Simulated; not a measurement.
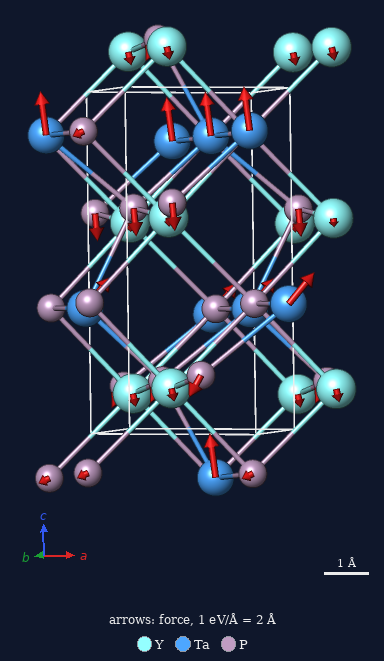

Starting geometry of crystalline YTaP2 (a generated structure, set up in Pm) (coarse preliminary run) with the computed forces as red arrows. Style: ball-and-stick. Shown: the cell of the calculation, from a free direction.

These are results of an electronic-structure code, DFT PBE, scalar-relativistic, plane waves, PAW, not measurements. Settings: plane-wave cutoff 420 eV; k-point mesh 4 × 4 × 2; occupations gaussian; smearing width 0.1 eV; no spin polarisation; cell and atoms relaxed; force threshold 0.04 eV/Å; at most 70 steps.

> What follows when this structure is relaxed?

It isn't relaxed: the largest force vector, on a Ta atom, is 0.52 eV/Å. The final displacements have little in common with the starting forces (cosine between the two patterns 0.28). After 7 accepted moves (10 points after the start) the energy has fallen by 15.3 meV per atom. The largest force component goes from 0.51 to 0.017 eV/Å. The pressure goes from −0.57 to 0.00 GPa. The line search rejected the trial steps at points 5, 7 of the run. The SCF was repeated once at an unchanged geometry on a basis and grid sized afresh for the cell, which shifted the energy by 0.1 meV per atom at most. The atom that moves furthest relative to the cell is a P atom (0.40 Å along [3 0 −1]). Largest moves by element: P 0.40 Å, Ta 0.25 Å, Y 0.06 Å. The volume changes by −3.7 %, with a 3.824 → 3.777 Å (−1.2 %), b 5.265 → 5.300 Å (+0.7 %), c 7.819 → 7.571 Å (−3.2 %), β 90.8° → 90.0°. Near-neighbour distances that change, for instance: P–Ta 3.551 → 2.810 Å, P–Ta 3.410 → 2.814 Å, P–Ta 2.613 → 2.820 Å, P–Ta 2.429 → 2.541 Å. New bonds form: P–Ta (3.41 → 2.81 Å), P–Ta (3.55 → 2.81 Å). Bond angles that change, for instance: Ta–P–Ta 158.6° → 179.9°, P–Y–P 160.3° → 179.9°, Y–P–Y 160.3° → 179.9°. The space group (tolerance 0.01 Å) goes from Pm (No. 6) to Pmma (No. 51). The run took 110 s on 1 thread of Arm Neoverse V2, on a shared host, peak memory 0.41 GiB.

Limits of the set-up: the k-point mesh is coarse for a cell with partly filled bands.
